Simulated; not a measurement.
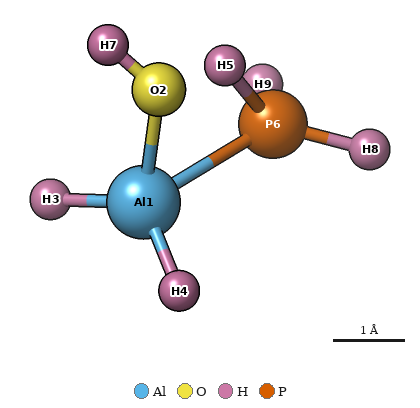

Figure 1. The starting structure (ball-and-stick view, seen at a tilt; atoms are numbered from 1 in the order of the input). Sticks mark near contacts.

# Molecular dynamics, with input and output: AlPH6O (part 1 of 4)

- system: AlPH6O
- method: RKS PBE-D4/def2-SVP

It belongs to a series of runs on one base structure; here: dynamics from the highest image of the converged band. Figures and captions count atoms from 1; the log counts them from 0 in places.

### The program's output
```
Engine: dft, x86_64-unknown-linux-gnu
Functional definition: PBE
  parameter kappa = 0.804
  parameter beta = 0.06672455060314922
  exchange = pbe_x(kappa = kappa, mu = beta*pi^2/3)
  correlation = pbe_c(beta = beta)
891 factors; their error is unknown
mean field evaluation 1: about -18007.8872 eV, gradient 5.3e1 eV
mean field evaluation 2: about -17973.5859 eV, gradient 1.4e2 eV
mean field evaluation 4: about -18013.0414 eV, gradient 7.4e0 eV
mean field evaluation 8: about -18013.2316 eV, gradient 2.8e-1 eV
mean field evaluation 16: about -18013.2027 eV, gradient 7.2e-5 eV
mean field -18013.20274767 eV, -661.9729911896 hartree, gradient 1.4e-5 eV, S^2 0.000000; 0 other end points of the search recorded, 0 dependent functions left out
the calculation of the forces begins
reference -18013.20278656 eV, -661.9729926185 hartree; 21, 21 occupied and 59, 59 virtual orbitals, 891 factors
md step     0: t =     0.00 fs  T =   300.0 K  F+E_penalty+E_count = -18013.36445851 eV  E_kin = 0.271446 eV  conserved = -18013.09301251 eV  (26 SCF iters)
these checks for a lower state are left out or cut short: starts, cluster_reference, orbital_swaps, neighbouring_geometries, increment
891 factors; their error is unknown
mean field -18013.19395129 eV, -661.9726679283 hartree, gradient 1.2e-5 eV, S^2 0.000000; 0 other end points of the search recorded, 0 dependent functions left out
the calculation of the forces begins
reference -18013.19399004 eV, -661.9726693527 hartree; 21, 21 occupied and 59, 59 virtual orbitals, 891 factors
md step     1: t =     0.50 fs  T =   290.6 K  F+E_penalty+E_count = -18013.35583534 eV  E_kin = 0.262981 eV  conserved = -18013.09285404 eV  (27 SCF iters)
[... from here on the SCF iterations and repeated set-up lines of each step are left out, up to the last step ...]
md step     2: t =     1.00 fs  T =   266.1 K  F+E_penalty+E_count = -18013.33302043 eV  E_kin = 0.240750 eV  conserved = -18013.09227070 eV  (27 SCF iters)
md step     3: t =     1.50 fs  T =   236.1 K  F+E_penalty+E_count = -18013.30513788 eV  E_kin = 0.213592 eV  conserved = -18013.09154552 eV  (27 SCF iters)
md step     4: t =     2.00 fs  T =   212.3 K  F+E_penalty+E_count = -18013.28324315 eV  E_kin = 0.192110 eV  conserved = -18013.09113288 eV  (27 SCF iters)
md step     5: t =     2.50 fs  T =   201.5 K  F+E_penalty+E_count = -18013.27363275 eV  E_kin = 0.182354 eV  conserved = -18013.09127908 eV  (27 SCF iters)
md step     6: t =     3.00 fs  T =   201.7 K  F+E_penalty+E_count = -18013.27427710 eV  E_kin = 0.182489 eV  conserved = -18013.09178852 eV  (27 SCF iters)
md step     7: t =     3.50 fs  T =   204.8 K  F+E_penalty+E_count = -18013.27759038 eV  E_kin = 0.185349 eV  conserved = -18013.09224107 eV  (27 SCF iters)
md step     8: t =     4.00 fs  T =   203.6 K  F+E_penalty+E_count = -18013.27658024 eV  E_kin = 0.184214 eV  conserved = -18013.09236579 eV  (27 SCF iters)
md step     9: t =     4.50 fs  T =   195.5 K  F+E_penalty+E_count = -18013.26903755 eV  E_kin = 0.176864 eV  conserved = -18013.09217324 eV  (27 SCF iters)
md step    10: t =     5.00 fs  T =   183.2 K  F+E_penalty+E_count = -18013.25764033 eV  E_kin = 0.165807 eV  conserved = -18013.09183308 eV  (27 SCF iters)
md step    11: t =     5.50 fs  T =   172.4 K  F+E_penalty+E_count = -18013.24751891 eV  E_kin = 0.155999 eV  conserved = -18013.09151982 eV  (27 SCF iters)
md step    12: t =     6.00 fs  T =   168.2 K  F+E_penalty+E_count = -18013.24355420 eV  E_kin = 0.152214 eV  conserved = -18013.09134069 eV  (27 SCF iters)
md step    13: t =     6.50 fs  T =   173.8 K  F+E_penalty+E_count = -18013.24858280 eV  E_kin = 0.157243 eV  conserved = -18013.09133993 eV  (26 SCF iters)
md step    14: t =     7.00 fs  T =   189.1 K  F+E_penalty+E_count = -18013.26259956 eV  E_kin = 0.171080 eV  conserved = -18013.09151918 eV  (26 SCF iters)
md step    15: t =     7.50 fs  T =   210.9 K  F+E_penalty+E_count = -18013.28268894 eV  E_kin = 0.190838 eV  conserved = -18013.09185112 eV  (26 SCF iters)
md step    16: t =     8.00 fs  T =   233.5 K  F+E_penalty+E_count = -18013.30351091 eV  E_kin = 0.211241 eV  conserved = -18013.09226984 eV  (26 SCF iters)
md step    17: t =     8.50 fs  T =   249.5 K  F+E_penalty+E_count = -18013.31844581 eV  E_kin = 0.225792 eV  conserved = -18013.09265428 eV  (26 SCF iters)
md step    18: t =     9.00 fs  T =   252.8 K  F+E_penalty+E_count = -18013.32160848 eV  E_kin = 0.228782 eV  conserved = -18013.09282675 eV  (26 SCF iters)
md step    19: t =     9.50 fs  T =   240.9 K  F+E_penalty+E_count = -18013.31062014 eV  E_kin = 0.218000 eV  conserved = -18013.09261978 eV  (26 SCF iters)
md step    20: t =    10.00 fs  T =   217.7 K  F+E_penalty+E_count = -18013.28903035 eV  E_kin = 0.197008 eV  conserved = -18013.09202260 eV  (26 SCF iters)
md step    21: t =    10.50 fs  T =   193.3 K  F+E_penalty+E_count = -18013.26620927 eV  E_kin = 0.174903 eV  conserved = -18013.09130584 eV  (26 SCF iters)
md step    22: t =    11.00 fs  T =   179.3 K  F+E_penalty+E_count = -18013.25310431 eV  E_kin = 0.162193 eV  conserved = -18013.09091169 eV  (26 SCF iters)
md step    23: t =    11.50 fs  T =   181.9 K  F+E_penalty+E_count = -18013.25569751 eV  E_kin = 0.164608 eV  conserved = -18013.09108978 eV  (27 SCF iters)
md step    24: t =    12.00 fs  T =   198.6 K  F+E_penalty+E_count = -18013.27137953 eV  E_kin = 0.179724 eV  conserved = -18013.09165562 eV  (27 SCF iters)
md step    25: t =    12.50 fs  T =   220.4 K  F+E_penalty+E_count = -18013.29159346 eV  E_kin = 0.199413 eV  conserved = -18013.09218034 eV  (27 SCF iters)
md step    26: t =    13.00 fs  T =   238.5 K  F+E_penalty+E_count = -18013.30813098 eV  E_kin = 0.215765 eV  conserved = -18013.09236587 eV  (27 SCF iters)
md step    27: t =    13.50 fs  T =   249.3 K  F+E_penalty+E_count = -18013.31774729 eV  E_kin = 0.225550 eV  conserved = -18013.09219754 eV  (27 SCF iters)
md step    28: t =    14.00 fs  T =   255.1 K  F+E_penalty+E_count = -18013.32266604 eV  E_kin = 0.230828 eV  conserved = -18013.09183791 eV  (27 SCF iters)
md step    29: t =    14.50 fs  T =   261.7 K  F+E_penalty+E_count = -18013.32826674 eV  E_kin = 0.236793 eV  conserved = -18013.09147386 eV  (27 SCF iters)
md step    30: t =    15.00 fs  T =   275.2 K  F+E_penalty+E_count = -18013.34020511 eV  E_kin = 0.248969 eV  conserved = -18013.09123611 eV  (27 SCF iters)
md step    31: t =    15.50 fs  T =   299.6 K  F+E_penalty+E_count = -18013.36227149 eV  E_kin = 0.271079 eV  conserved = -18013.09119244 eV  (27 SCF iters)
md step    32: t =    16.00 fs  T =   335.8 K  F+E_penalty+E_count = -18013.39523513 eV  E_kin = 0.303874 eV  conserved = -18013.09136084 eV  (27 SCF iters)
md step    33: t =    16.50 fs  T =   381.1 K  F+E_penalty+E_count = -18013.43651284 eV  E_kin = 0.344793 eV  conserved = -18013.09172025 eV  (27 SCF iters, 3 dispersion substeps)
md step    34: t =    17.00 fs  T =   429.2 K  F+E_penalty+E_count = -18013.48054006 eV  E_kin = 0.388337 eV  conserved = -18013.09220270 eV  (26 SCF iters, 3 dispersion substeps)
md step    35: t =    17.50 fs  T =   472.2 K  F+E_penalty+E_count = -18013.51995082 eV  E_kin = 0.427276 eV  conserved = -18013.09267452 eV  (27 SCF iters, 3 dispersion substeps)
md step    36: t =    18.00 fs  T =   502.7 K  F+E_penalty+E_count = -18013.54777751 eV  E_kin = 0.454839 eV  conserved = -18013.09293807 eV  (27 SCF iters, 3 dispersion substeps)
md step    37: t =    18.50 fs  T =   516.9 K  F+E_penalty+E_count = -18013.56053155 eV  E_kin = 0.467731 eV  conserved = -18013.09280036 eV  (27 SCF iters, 3 dispersion substeps)
md step    38: t =    19.00 fs  T =   518.1 K  F+E_penalty+E_count = -18013.56099839 eV  E_kin = 0.468767 eV  conserved = -18013.09223099 eV  (27 SCF iters, 3 dispersion substeps)
md step    39: t =    19.50 fs  T =   516.0 K  F+E_penalty+E_count = -18013.55838633 eV  E_kin = 0.466882 eV  conserved = -18013.09150474 eV  (26 SCF iters, 3 dispersion substeps)
md step    40: t =    20.00 fs  T =   522.6 K  F+E_penalty+E_count = -18013.56397586 eV  E_kin = 0.472879 eV  conserved = -18013.09109688 eV  (26 SCF iters, 3 dispersion substeps)
md step    41: t =    20.50 fs  T =   544.6 K  F+E_penalty+E_count = -18013.58406993 eV  E_kin = 0.492777 eV  conserved = -18013.09129336 eV  (26 SCF iters, 3 dispersion substeps)
md step    42: t =    21.00 fs  T =   579.1 K  F+E_penalty+E_count = -18013.61585239 eV  E_kin = 0.523937 eV  conserved = -18013.09191498 eV  (26 SCF iters, 3 dispersion substeps)
md step    43: t =    21.50 fs  T =   616.1 K  F+E_penalty+E_count = -18013.64996285 eV  E_kin = 0.557450 eV  conserved = -18013.09251243 eV  (26 SCF iters, 3 dispersion substeps)
md step    44: t =    22.00 fs  T =   645.8 K  F+E_penalty+E_count = -18013.67711290 eV  E_kin = 0.584344 eV  conserved = -18013.09276930 eV  (26 SCF iters, 3 dispersion substeps)
md step    45: t =    22.50 fs  T =   663.5 K  F+E_penalty+E_count = -18013.69301484 eV  E_kin = 0.600351 eV  conserved = -18013.09266345 eV  (27 SCF iters, 3 dispersion substeps)
md step    46: t =    23.00 fs  T =   670.5 K  F+E_penalty+E_count = -18013.69901412 eV  E_kin = 0.606659 eV  conserved = -18013.09235462 eV  (27 SCF iters, 3 dispersion substeps)
md step    47: t =    23.50 fs  T =   671.7 K  F+E_penalty+E_count = -18013.69981127 eV  E_kin = 0.607787 eV  conserved = -18013.09202399 eV  (27 SCF iters, 3 dispersion substeps)
md step    48: t =    24.00 fs  T =   672.9 K  F+E_penalty+E_count = -18013.70064789 eV  E_kin = 0.608853 eV  conserved = -18013.09179473 eV  (27 SCF iters, 3 dispersion substeps)
md step    49: t =    24.50 fs  T =   678.1 K  F+E_penalty+E_count = -18013.70526367 eV  E_kin = 0.613536 eV  conserved = -18013.09172781 eV  (27 SCF iters, 3 dispersion substeps)
md step    50: t =    25.00 fs  T =   688.5 K  F+E_penalty+E_count = -18013.71481753 eV  E_kin = 0.622976 eV  conserved = -18013.09184171 eV  (27 SCF iters, 3 dispersion substeps)
md step    51: t =    25.50 fs  T =   702.3 K  F+E_penalty+E_count = -18013.72755608 eV  E_kin = 0.635436 eV  conserved = -18013.09211997 eV  (27 SCF iters, 3 dispersion substeps)
md step    52: t =    26.00 fs  T =   714.6 K  F+E_penalty+E_count = -18013.73912712 eV  E_kin = 0.646628 eV  conserved = -18013.09249918 eV  (27 SCF iters, 3 dispersion substeps)
md step    53: t =    26.50 fs  T =   719.3 K  F+E_penalty+E_count = -18013.74370443 eV  E_kin = 0.650858 eV  conserved = -18013.09284632 eV  (27 SCF iters, 3 dispersion substeps)
md step    54: t =    27.00 fs  T =   710.9 K  F+E_penalty+E_count = -18013.73619088 eV  E_kin = 0.643229 eV  conserved = -18013.09296163 eV  (27 SCF iters, 3 dispersion substeps)
md step    55: t =    27.50 fs  T =   688.1 K  F+E_penalty+E_count = -18013.71530831 eV  E_kin = 0.622643 eV  conserved = -18013.09266521 eV  (27 SCF iters, 3 dispersion substeps)
md step    56: t =    28.00 fs  T =   656.7 K  F+E_penalty+E_count = -18013.68614393 eV  E_kin = 0.594167 eV  conserved = -18013.09197644 eV  (27 SCF iters, 3 dispersion substeps)
md step    57: t =    28.50 fs  T =   628.1 K  F+E_penalty+E_count = -18013.65952031 eV  E_kin = 0.568279 eV  conserved = -18013.09124180 eV  (27 SCF iters, 3 dispersion substeps)
md step    58: t =    29.00 fs  T =   614.1 K  F+E_penalty+E_count = -18013.64662495 eV  E_kin = 0.555670 eV  conserved = -18013.09095472 eV  (27 SCF iters, 3 dispersion substeps)
md step    59: t =    29.50 fs  T =   619.4 K  F+E_penalty+E_count = -18013.65176735 eV  E_kin = 0.560454 eV  conserved = -18013.09131292 eV  (26 SCF iters, 3 dispersion substeps)
md step    60: t =    30.00 fs  T =   638.3 K  F+E_penalty+E_count = -18013.66954323 eV  E_kin = 0.577531 eV  conserved = -18013.09201258 eV  (27 SCF iters, 3 dispersion substeps)
md step    61: t =    30.50 fs  T =   659.4 K  F+E_penalty+E_count = -18013.68923205 eV  E_kin = 0.596675 eV  conserved = -18013.09255684 eV  (27 SCF iters, 3 dispersion substeps)
md step    62: t =    31.00 fs  T =   673.6 K  F+E_penalty+E_count = -18013.70215913 eV  E_kin = 0.609485 eV  conserved = -18013.09267431 eV  (27 SCF iters, 3 dispersion substeps)
md step    63: t =    31.50 fs  T =   678.1 K  F+E_penalty+E_count = -18013.70600906 eV  E_kin = 0.613594 eV  conserved = -18013.09241473 eV  (27 SCF iters, 3 dispersion substeps)
md step    64: t =    32.00 fs  T =   676.8 K  F+E_penalty+E_count = -18013.70438797 eV  E_kin = 0.612402 eV  conserved = -18013.09198574 eV  (27 SCF iters, 3 dispersion substeps)
md step    65: t =    32.50 fs  T =   676.6 K  F+E_penalty+E_count = -18013.70378059 eV  E_kin = 0.612192 eV  conserved = -18013.09158834 eV  (26 SCF iters, 3 dispersion substeps)
md step    66: t =    33.00 fs  T =   684.2 K  F+E_penalty+E_count = -18013.71038724 eV  E_kin = 0.619035 eV  conserved = -18013.09135239 eV  (26 SCF iters, 3 dispersion substeps)
md step    67: t =    33.50 fs  T =   703.6 K  F+E_penalty+E_count = -18013.72795725 eV  E_kin = 0.636615 eV  conserved = -18013.09134217 eV  (26 SCF iters, 3 dispersion substeps)
md step    68: t =    34.00 fs  T =   735.1 K  F+E_penalty+E_count = -18013.75667059 eV  E_kin = 0.665096 eV  conserved = -18013.09157479 eV  (26 SCF iters, 3 dispersion substeps)
md step    69: t =    34.50 fs  T =   774.6 K  F+E_penalty+E_count = -18013.79286123 eV  E_kin = 0.700843 eV  conserved = -18013.09201870 eV  (26 SCF iters, 3 dispersion substeps)
md step    70: t =    35.00 fs  T =   814.6 K  F+E_penalty+E_count = -18013.82961222 eV  E_kin = 0.737042 eV  conserved = -18013.09257001 eV  (26 SCF iters, 3 dispersion substeps)
md step    71: t =    35.50 fs  T =   846.0 K  F+E_penalty+E_count = -18013.85854121 eV  E_kin = 0.765512 eV  conserved = -18013.09302934 eV  (26 SCF iters, 3 dispersion substeps)
md step    72: t =    36.00 fs  T =   861.9 K  F+E_penalty+E_count = -18013.87299402 eV  E_kin = 0.779854 eV  conserved = -18013.09314049 eV  (27 SCF iters, 3 dispersion substeps)
md step    73: t =    36.50 fs  T =   861.1 K  F+E_penalty+E_count = -18013.87188297 eV  E_kin = 0.779133 eV  conserved = -18013.09275007 eV  (27 SCF iters, 3 dispersion substeps)
md step    74: t =    37.00 fs  T =   850.6 K  F+E_penalty+E_count = -18013.86168954 eV  E_kin = 0.769661 eV  conserved = -18013.09202891 eV  (27 SCF iters, 3 dispersion substeps)
md step    75: t =    37.50 fs  T =   842.2 K  F+E_penalty+E_count = -18013.85356224 eV  E_kin = 0.762079 eV  conserved = -18013.09148297 eV  (27 SCF iters, 3 dispersion substeps)
md step    76: t =    38.00 fs  T =   844.6 K  F+E_penalty+E_count = -18013.85574863 eV  E_kin = 0.764199 eV  conserved = -18013.09154954 eV  (27 SCF iters, 3 dispersion substeps)
md step    77: t =    38.50 fs  T =   856.7 K  F+E_penalty+E_count = -18013.86727477 eV  E_kin = 0.775127 eV  conserved = -18013.09214757 eV  (27 SCF iters, 3 dispersion substeps)
md step    78: t =    39.00 fs  T =   869.1 K  F+E_penalty+E_count = -18013.87911131 eV  E_kin = 0.786342 eV  conserved = -18013.09276956 eV  (27 SCF iters, 3 dispersion substeps)
md step    79: t =    39.50 fs  T =   871.5 K  F+E_penalty+E_count = -18013.88154966 eV  E_kin = 0.788560 eV  conserved = -18013.09299010 eV  (26 SCF iters, 3 dispersion substeps)
md step    80: t =    40.00 fs  T =   859.8 K  F+E_penalty+E_count = -18013.87069120 eV  E_kin = 0.777937 eV  conserved = -18013.09275388 eV  (27 SCF iters, 3 dispersion substeps)
md step    81: t =    40.50 fs  T =   837.0 K  F+E_penalty+E_count = -18013.84964575 eV  E_kin = 0.757378 eV  conserved = -18013.09226802 eV  (27 SCF iters, 3 dispersion substeps)
md step    82: t =    41.00 fs  T =   811.0 K  F+E_penalty+E_count = -18013.82562642 eV  E_kin = 0.733845 eV  conserved = -18013.09178114 eV  (27 SCF iters, 3 dispersion substeps)
md step    83: t =    41.50 fs  T =   789.8 K  F+E_penalty+E_count = -18013.80612579 eV  E_kin = 0.714663 eV  conserved = -18013.09146322 eV  (27 SCF iters, 3 dispersion substeps)
md step    84: t =    42.00 fs  T =   778.9 K  F+E_penalty+E_count = -18013.79612814 eV  E_kin = 0.704736 eV  conserved = -18013.09139256 eV  (27 SCF iters, 3 dispersion substeps)
md step    85: t =    42.50 fs  T =   779.3 K  F+E_penalty+E_count = -18013.79672951 eV  E_kin = 0.705147 eV  conserved = -18013.09158223 eV  (27 SCF iters, 3 dispersion substeps)
md step    86: t =    43.00 fs  T =   787.9 K  F+E_penalty+E_count = -18013.80487863 eV  E_kin = 0.712885 eV  conserved = -18013.09199346 eV  (27 SCF iters, 3 dispersion substeps)
md step    87: t =    43.50 fs  T =   797.4 K  F+E_penalty+E_count = -18013.81405921 eV  E_kin = 0.721537 eV  conserved = -18013.09252268 eV  (27 SCF iters, 3 dispersion substeps)
md step    88: t =    44.00 fs  T =   799.2 K  F+E_penalty+E_count = -18013.81607114 eV  E_kin = 0.723092 eV  conserved = -18013.09297958 eV  (27 SCF iters, 3 dispersion substeps)
md step    89: t =    44.50 fs  T =   785.8 K  F+E_penalty+E_count = -18013.80413188 eV  E_kin = 0.711023 eV  conserved = -18013.09310891 eV  (27 SCF iters, 3 dispersion substeps)
md step    90: t =    45.00 fs  T =   756.0 K  F+E_penalty+E_count = -18013.77678355 eV  E_kin = 0.684060 eV  conserved = -18013.09272371 eV  (27 SCF iters, 3 dispersion substeps)
md step    91: t =    45.50 fs  T =   716.7 K  F+E_penalty+E_count = -18013.74045286 eV  E_kin = 0.648520 eV  conserved = -18013.09193275 eV  (27 SCF iters, 3 dispersion substeps)
md step    92: t =    46.00 fs  T =   681.0 K  F+E_penalty+E_count = -18013.70743593 eV  E_kin = 0.616217 eV  conserved = -18013.09121850 eV  (27 SCF iters, 3 dispersion substeps)
md step    93: t =    46.50 fs  T =   660.3 K  F+E_penalty+E_count = -18013.68857118 eV  E_kin = 0.597474 eV  conserved = -18013.09109708 eV  (27 SCF iters, 3 dispersion substeps)
md step    94: t =    47.00 fs  T =   656.6 K  F+E_penalty+E_count = -18013.68572268 eV  E_kin = 0.594117 eV  conserved = -18013.09160549 eV  (27 SCF iters, 3 dispersion substeps)
md step    95: t =    47.50 fs  T =   662.0 K  F+E_penalty+E_count = -18013.69123157 eV  E_kin = 0.598963 eV  conserved = -18013.09226828 eV  (27 SCF iters, 3 dispersion substeps)
md step    96: t =    48.00 fs  T =   665.5 K  F+E_penalty+E_count = -18013.69479347 eV  E_kin = 0.602202 eV  conserved = -18013.09259102 eV  (27 SCF iters, 3 dispersion substeps)
md step    97: t =    48.50 fs  T =   661.4 K  F+E_penalty+E_count = -18013.69090245 eV  E_kin = 0.598461 eV  conserved = -18013.09244107 eV  (27 SCF iters, 3 dispersion substeps)
md step    98: t =    49.00 fs  T =   651.2 K  F+E_penalty+E_count = -18013.68121206 eV  E_kin = 0.589212 eV  conserved = -18013.09199979 eV  (27 SCF iters, 3 dispersion substeps)
md step    99: t =    49.50 fs  T =   641.6 K  F+E_penalty+E_count = -18013.67209968 eV  E_kin = 0.580570 eV  conserved = -18013.09152978 eV  (26 SCF iters, 3 dispersion substeps)
md step   100: t =    50.00 fs  T =   640.4 K  F+E_penalty+E_count = -18013.67069961 eV  E_kin = 0.579476 eV  conserved = -18013.09122357 eV  (26 SCF iters, 3 dispersion substeps)
md step   101: t =    50.50 fs  T =   652.8 K  F+E_penalty+E_count = -18013.68179837 eV  E_kin = 0.590626 eV  conserved = -18013.09117257 eV  (27 SCF iters, 3 dispersion substeps)
md step   102: t =    51.00 fs  T =   679.5 K  F+E_penalty+E_count = -18013.70624361 eV  E_kin = 0.614851 eV  conserved = -18013.09139270 eV  (26 SCF iters, 3 dispersion substeps)
md step   103: t =    51.50 fs  T =   717.0 K  F+E_penalty+E_count = -18013.74060809 eV  E_kin = 0.648762 eV  conserved = -18013.09184633 eV  (27 SCF iters, 3 dispersion substeps)
md step   104: t =    52.00 fs  T =   757.5 K  F+E_penalty+E_count = -18013.77781217 eV  E_kin = 0.685373 eV  conserved = -18013.09243947 eV  (27 SCF iters, 3 dispersion substeps)
md step   105: t =    52.50 fs  T =   791.0 K  F+E_penalty+E_count = -18013.80872803 eV  E_kin = 0.715726 eV  conserved = -18013.09300205 eV  (27 SCF iters, 3 dispersion substeps)
md step   106: t =    53.00 fs  T =   808.7 K  F+E_penalty+E_count = -18013.82497732 eV  E_kin = 0.731685 eV  conserved = -18013.09329263 eV  (27 SCF iters, 3 dispersion substeps)
md step   107: t =    53.50 fs  T =   806.3 K  F+E_penalty+E_count = -18013.82268053 eV  E_kin = 0.729586 eV  conserved = -18013.09309478 eV  (27 SCF iters, 3 dispersion substeps)
md step   108: t =    54.00 fs  T =   788.1 K  F+E_penalty+E_count = -18013.80554075 eV  E_kin = 0.713118 eV  conserved = -18013.09242228 eV  (27 SCF iters, 3 dispersion substeps)
md step   109: t =    54.50 fs  T =   765.5 K  F+E_penalty+E_count = -18013.78426716 eV  E_kin = 0.692608 eV  conserved = -18013.09165901 eV  (27 SCF iters, 3 dispersion substeps)
md step   110: t =    55.00 fs  T =   750.7 K  F+E_penalty+E_count = -18013.77062653 eV  E_kin = 0.679282 eV  conserved = -18013.09134500 eV  (27 SCF iters, 3 dispersion substeps)
```

The PBE-D4/def2-SVP dynamics run behind this (9 atoms in its input) took 3.1 min of wall time on 2 threads of AMD EPYC 7R13 (Zen 3), with a peak memory of 0.17 GiB. The command was `dft run input.yaml --threads 2 --pin off --max-ram 3072MiB --backend cpu --events-out ev --progress --plain --runs-dir out`. The host was shared with other jobs. The program was a development build.
